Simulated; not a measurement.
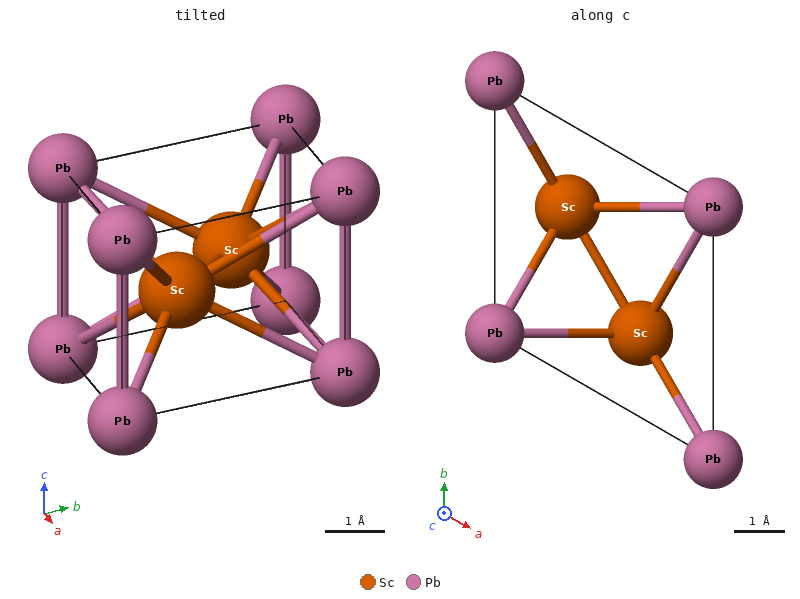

Figure: ball-and-stick view slightly off an axis and along the c axis. The frame is the conventional unit cell; atoms at its boundary are shown with their periodic copies. Cell: a = 5.11 Å, b = 5.11 Å, c = 3.20 Å, α = 90.00°, β = 90.00°, γ = 120.00°.

The structure was taken from a random cell made by a generator, so it need not be a real form of the compound. Earlier steps of the study, as a rule a relaxation of our own, may have changed the cell and positions, so they can lie some per cent off the listed ones. It was run through an electronic-structure code as a DFT input.

Caption:

The solid is Sc$_{2}$Pb. Space group: P6/mmm (No. 191). Lattice: primitive hexagonal. The arrangement is known as AlB₂ type. The cell holds 3 atoms (2 Sc, 1 Pb), Z = 1. Each Sc atom is coordinated by six Pb and five Sc (about 3.4 Å to Pb, 3.0 to 3.2 Å to Sc). Pb is linked to twelve Sc and two Pb (about 3.4 Å to Sc, 3.2 Å to Pb). The bonds build a three-dimensional framework.

Setup: DFT PBE, scalar-relativistic, plane waves, PAW; a cutoff energy of 420 eV, k-grid 12×12×14, Gaussian smearing of 0.1 eV, collinear spins.

Which atoms carry magnetic moments in this run, and how do they order?

The state reached is ferromagnetic. Sizes: Sc 0.6 μB; net moment 1.7 μB in the run's cell of 3 atoms.

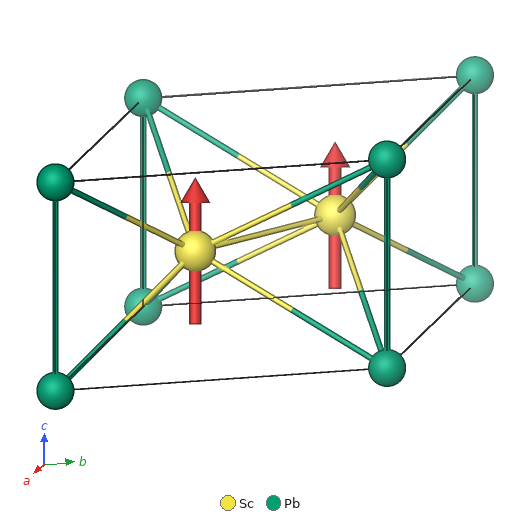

Site moments above 0.25 μB as arrows, small induced ones on non-metal atoms left out (red along the largest or up, blue against, purple across). The run's cell of 3 atoms is drawn.

Does it come out as a metal, or with a gap?

A metal: bands cross the Fermi level.

State the Bader charges by element.

Sc +0.70 e; Pb -1.40 e.

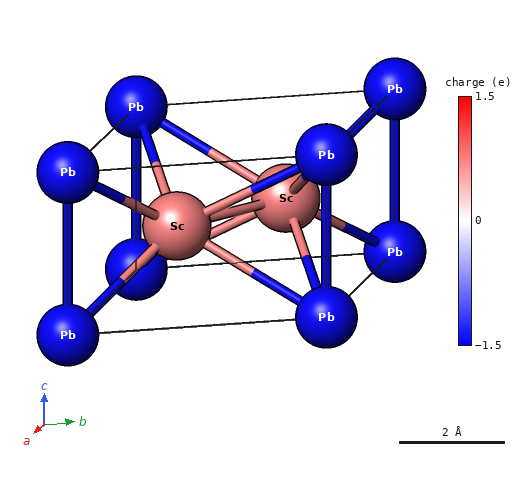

The atoms coloured by those charges. The run's cell of 3 atoms is drawn.

Are forces and stress small enough to call this relaxed?

Yes. All forces vanish to within 0.01 eV/Å. The pressure is 0.0 GPa, close to zero.

Run time: the run behind this (3 atoms in its input, 2 SCF iterations) took 46 s of wall time on one thread of Intel Xeon Platinum 8488C (Sapphire Rapids), with a peak memory of 0.71 GiB. The command was `dft run input.yaml --threads 1 --pin off --max-ram 2560MiB --backend cpu --events-out ev --progress --plain --runs-dir out`. The host was shared, and the program was a development build.
